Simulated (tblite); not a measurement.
**Geometry relaxation of GeH4**

The run: geometry relaxation of GeH4. Method and program: GFN2-xTB geometry optimisation, gas phase (tblite 0.8.0).

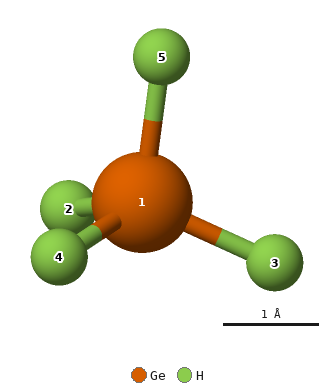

The structure as given in the input (ball-and-stick view, seen at a tilt; atoms are numbered from 1 in the order of the input). Sticks mark near contacts.

Input file:
```
{"job": {"kind": "relax", "xc": "GFN2-xTB", "basis": "xTB"}, "charge": 0, "multiplicity": 1}
Ge     0.016915     0.013976    -0.040175
H     -0.870768    -0.818849    -0.952672
H      0.199609     1.467472    -0.496065
H      1.338290    -0.724750     0.158606
H     -0.684754     0.058020     1.377916
```

The first line tells a small driver script what to run in tblite; the rest is the geometry in Å.

Hardware: 1 CPU thread, shared host.

Launch command:
```bash
OMP_NUM_THREADS=1 python <driver script> task.json out
```

The program's output:
```
step      E/eV     max force
  0    -107.30587    1.081
  1    -107.34602    0.837
  2    -107.40156    1.039
  3    -107.41811    0.303
  4    -107.42228    0.197
  5    -107.42490    0.087
  6    -107.42534    0.084
  7    -107.42789    0.015
  8    -107.42790    0.013
  9    -107.42793    0.018
 10    -107.42795    0.021
 11    -107.42797    0.013
 12    -107.42797    0.004
```

Trajectory as extended XYZ (Å, eV, eV/Å), 13 frames, from step=0 to step=12:
```
5
Properties=species:S:1:pos:R:3:forces:R:3 step=0 energy=-107.30587
Ge    0.0169    0.0140   -0.0402   -0.3060  -0.0280   0.8540
H    -0.8708   -0.8188   -0.9527    0.2930   0.3830   0.1940
H     0.1996    1.4675   -0.4961   -0.0380  -0.7080   0.0820
H     1.3383   -0.7248    0.1586   -0.4110   0.3670  -0.1540
H    -0.6848    0.0580    1.3779    0.4630  -0.0130  -0.9760
5
Properties=species:S:1:pos:R:3:forces:R:3 step=1 energy=-107.34602
Ge    0.0125    0.0136   -0.0280   -0.2240  -0.0370   0.5950
H    -0.8666   -0.8134   -0.9499    0.2730   0.3660   0.2010
H     0.1991    1.4574   -0.4949   -0.0390  -0.6530   0.0860
H     1.3324   -0.7195    0.1564   -0.3680   0.3340  -0.1250
H    -0.6781    0.0578    1.3640    0.3580  -0.0090  -0.7570
5
Properties=species:S:1:pos:R:3:forces:R:3 step=2 energy=-107.40156
Ge   -0.0052    0.0108    0.0193    0.3910  -0.0930  -0.9580
H    -0.8453   -0.7848   -0.9343    0.1110   0.2100   0.1360
H     0.1960    1.4062   -0.4882   -0.0210  -0.2810   0.0470
H     1.3036   -0.6934    0.1466   -0.0820   0.1340  -0.0070
H    -0.6499    0.0571    1.3042   -0.3990   0.0310   0.7830
5
Properties=species:S:1:pos:R:3:forces:R:3 step=3 energy=-107.41811
Ge    0.0022    0.0105    0.0005    0.0470  -0.0520  -0.1400
H    -0.8488   -0.7890   -0.9364    0.1040   0.1960   0.0880
H     0.1965    1.4145   -0.4892   -0.0130  -0.3010   0.0260
H     1.3090   -0.6977    0.1486   -0.0970   0.1500  -0.0370
H    -0.6596    0.0575    1.3241   -0.0410   0.0070   0.0620
5
Properties=species:S:1:pos:R:3:forces:R:3 step=4 energy=-107.42228
Ge    0.0025    0.0094   -0.0003    0.0190  -0.0460  -0.0600
H    -0.8456   -0.7838   -0.9338    0.0470   0.1350   0.0280
H     0.1961    1.4061   -0.4883    0.0000  -0.1970  -0.0060
H     1.3054   -0.6935    0.1473   -0.0240   0.1030  -0.0260
H    -0.6591    0.0577    1.3227   -0.0420   0.0040   0.0650
5
Properties=species:S:1:pos:R:3:forces:R:3 step=5 energy=-107.42490
Ge    0.0028    0.0071   -0.0009   -0.0240  -0.0370   0.0740
H    -0.8413   -0.7752   -0.9307   -0.0420   0.0360  -0.0660
H     0.1957    1.3927   -0.4877    0.0200  -0.0290  -0.0550
H     1.3013   -0.6866    0.1453    0.0810   0.0300  -0.0100
H    -0.6592    0.0578    1.3217   -0.0350   0.0000   0.0560
5
Properties=species:S:1:pos:R:3:forces:R:3 step=6 energy=-107.42534
Ge    0.0026    0.0064   -0.0001   -0.0230  -0.0330   0.0740
H    -0.8416   -0.7740   -0.9314   -0.0430   0.0310  -0.0630
H     0.1959    1.3912   -0.4884    0.0190  -0.0230  -0.0530
H     1.3021   -0.6856    0.1450    0.0780   0.0260  -0.0080
H    -0.6598    0.0579    1.3226   -0.0310  -0.0010   0.0500
5
Properties=species:S:1:pos:R:3:forces:R:3 step=7 energy=-107.42789
Ge   -0.0005   -0.0016    0.0102    0.0040   0.0070   0.0030
H    -0.8462   -0.7615   -0.9406   -0.0120   0.0000   0.0010
H     0.1992    1.3767   -0.4977    0.0040   0.0010  -0.0080
H     1.3136   -0.6755    0.1421   -0.0010   0.0050   0.0100
H    -0.6668    0.0579    1.3336    0.0040  -0.0130  -0.0060
5
Properties=species:S:1:pos:R:3:forces:R:3 step=8 energy=-107.42790
Ge   -0.0004   -0.0015    0.0103    0.0030   0.0050  -0.0020
H    -0.8464   -0.7616   -0.9406   -0.0090   0.0030   0.0030
H     0.1993    1.3768   -0.4978    0.0040   0.0010  -0.0070
H     1.3136   -0.6755    0.1423   -0.0010   0.0050   0.0090
H    -0.6668    0.0577    1.3335    0.0030  -0.0120  -0.0030
5
Properties=species:S:1:pos:R:3:forces:R:3 step=9 energy=-107.42793
Ge   -0.0001   -0.0010    0.0103   -0.0040  -0.0050  -0.0170
H    -0.8474   -0.7615   -0.9405    0.0020   0.0090   0.0110
H     0.1996    1.3770   -0.4985    0.0030   0.0000  -0.0050
H     1.3136   -0.6751    0.1432    0.0010   0.0030   0.0070
H    -0.6664    0.0565    1.3331   -0.0010  -0.0080   0.0040
5
Properties=species:S:1:pos:R:3:forces:R:3 step=10 energy=-107.42795
Ge    0.0000   -0.0008    0.0102   -0.0080  -0.0080  -0.0180
H    -0.8481   -0.7611   -0.9403    0.0050   0.0100   0.0110
H     0.2000    1.3770   -0.4992    0.0020   0.0010  -0.0030
H     1.3137   -0.6746    0.1439    0.0020   0.0020   0.0040
H    -0.6663    0.0554    1.3330   -0.0020  -0.0040   0.0050
5
Properties=species:S:1:pos:R:3:forces:R:3 step=11 energy=-107.42797
Ge    0.0000   -0.0007    0.0097   -0.0060  -0.0060  -0.0090
H    -0.8488   -0.7605   -0.9399    0.0050   0.0050   0.0060
H     0.2004    1.3768   -0.5000    0.0010   0.0010  -0.0010
H     1.3138   -0.6740    0.1449    0.0020   0.0000   0.0010
H    -0.6661    0.0542    1.3329   -0.0010   0.0000   0.0030
5
Properties=species:S:1:pos:R:3:forces:R:3 step=12 energy=-107.42797
Ge   -0.0001   -0.0008    0.0095   -0.0020  -0.0020  -0.0020
H    -0.8489   -0.7603   -0.9397    0.0020   0.0010   0.0020
H     0.2005    1.3768   -0.5002    0.0000   0.0010   0.0000
H     1.3138   -0.6738    0.1451    0.0010   0.0000   0.0000
H    -0.6661    0.0539    1.3329    0.0000   0.0000   0.0000
```

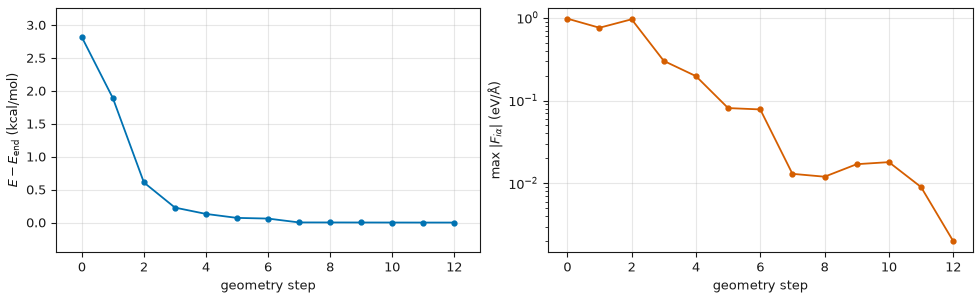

Progress of the relaxation, step by step (steps are counted from 0).

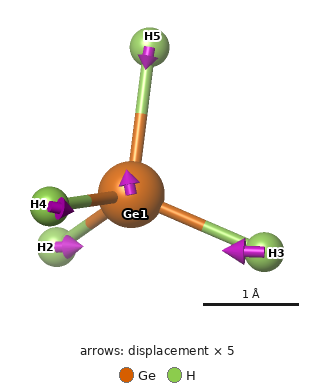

The starting structure with the displacements as pink arrows, magnified 5 times (ball-and-stick view, seen at a tilt). The two geometries are laid on each other by the best rigid fit. The energy falls by 2.82 kcal/mol in 12 geometry steps. The largest force component goes from 0.98 to 0.002 eV/Å. H3 moves most after the best rigid fit: 0.091 Å. Largest moves by element: H 0.091 Å, Ge 0.055 Å. Among the contacts that change: Ge1–H5 1.583 → 1.483 Å, Ge1–H3 1.534 → 1.483 Å, Ge1–H2 1.521 → 1.483 Å. Among the angles that change: H2–Ge1–H3 114.2° → 109.5°, H3–Ge1–H4 113.2° → 109.5°, H4–Ge1–H5 106.3° → 109.5°. (Atoms are counted from 1 in the order of the input.)

Results in brief:

- outcome: converged
- total energy: −107.4280 eV
- peak memory: 0.18 GiB

Time and hardware: the GFN2-xTB geometry optimisation behind this (5 atoms in its input) needed 0.13 s of wall time on one thread of Arm Neoverse V1. The machine was shared with other jobs.
